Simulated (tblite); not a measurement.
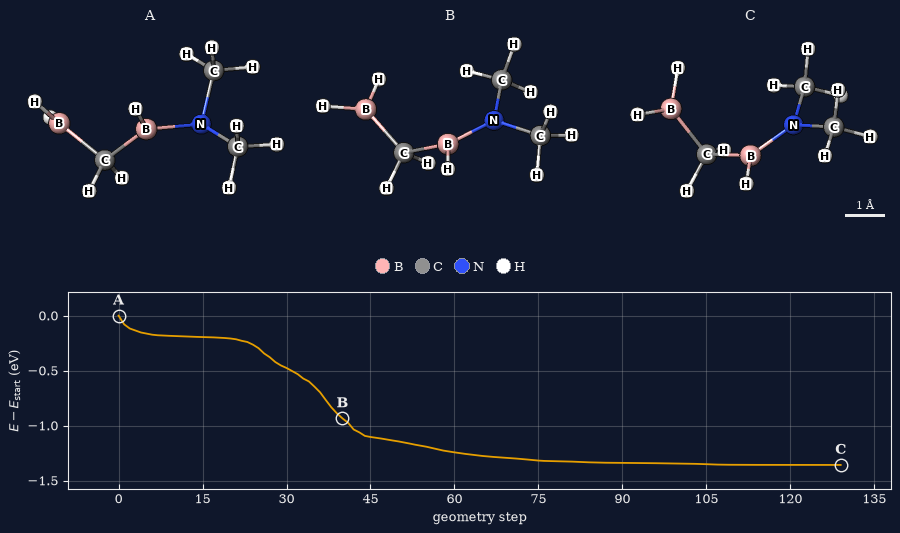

Frames of a relaxation of C$_{3}$H$_{11}$B$_{2}$N, marked on the history of the run. Style: ball-and-stick. Shown at a tilt.

All numbers below come from GFN2-xTB geometry optimisation, gas phase (tblite 0.8.0). 

**What happens along the run?**

The largest move after the best rigid fit is that of an H atom, 1.99 Å. By element the largest moves are H 1.99 Å, B 0.71 Å, C 0.69 Å, N 0.46 Å. Some distances before and after: B–N 1.542 → 1.383 Å, B–C 1.567 → 1.607 Å, B–C 1.594 → 1.555 Å, C–H 1.122 → 1.084 Å. Bond angles that change, for instance: B–N–C 110.4° → 125.9°, B–N–C 110.1° → 123.1°, B–C–H 108.7° → 113.3°. Among other motions, groups turn about B–C by about 35°, B–C by about 25°. After 129 geometry steps the energy has fallen by 1.358 eV. The run took 0.67 s on 1 thread of Arm Neoverse V1 (shared host). From step 0 to 40: an H atom moves most (1.63 Å), energy −0.935 eV. From step 40 to 129: an H atom moves most (0.99 Å), energy −0.423 eV.

```json
{"step": "0", "E − E(0), eV": "0.0000"}
{"step": "1", "E − E(0), eV": "-0.0794"}
{"step": "2", "E − E(0), eV": "-0.1170"}
{"step": "3", "E − E(0), eV": "-0.1355"}
{"step": "4", "E − E(0), eV": "-0.1533"}
{"step": "5", "E − E(0), eV": "-0.1631"}
{"step": "6", "E − E(0), eV": "-0.1734"}
{"step": "7", "E − E(0), eV": "-0.1786"}
{"step": "8", "E − E(0), eV": "-0.1815"}
{"step": "9", "E − E(0), eV": "-0.1835"}
{"step": "10", "E − E(0), eV": "-0.1856"}
{"step": "16", "E − E(0), eV": "-0.1960"}
{"step": "23", "E − E(0), eV": "-0.2395"}
{"step": "29", "E − E(0), eV": "-0.4531"}
{"step": "35", "E − E(0), eV": "-0.6463"}
{"step": "41", "E − E(0), eV": "-0.9746"}
{"step": "48", "E − E(0), eV": "-1.1277"}
{"step": "54", "E − E(0), eV": "-1.1828"}
{"step": "60", "E − E(0), eV": "-1.2435"}
{"step": "66", "E − E(0), eV": "-1.2812"}
{"step": "73", "E − E(0), eV": "-1.3087"}
{"step": "79", "E − E(0), eV": "-1.3250"}
{"step": "85", "E − E(0), eV": "-1.3357"}
{"step": "91", "E − E(0), eV": "-1.3399"}
{"step": "98", "E − E(0), eV": "-1.3438"}
{"step": "104", "E − E(0), eV": "-1.3494"}
{"step": "110", "E − E(0), eV": "-1.3568"}
{"step": "116", "E − E(0), eV": "-1.3576"}
{"step": "123", "E − E(0), eV": "-1.3578"}
{"step": "129", "E − E(0), eV": "-1.3581"}
```
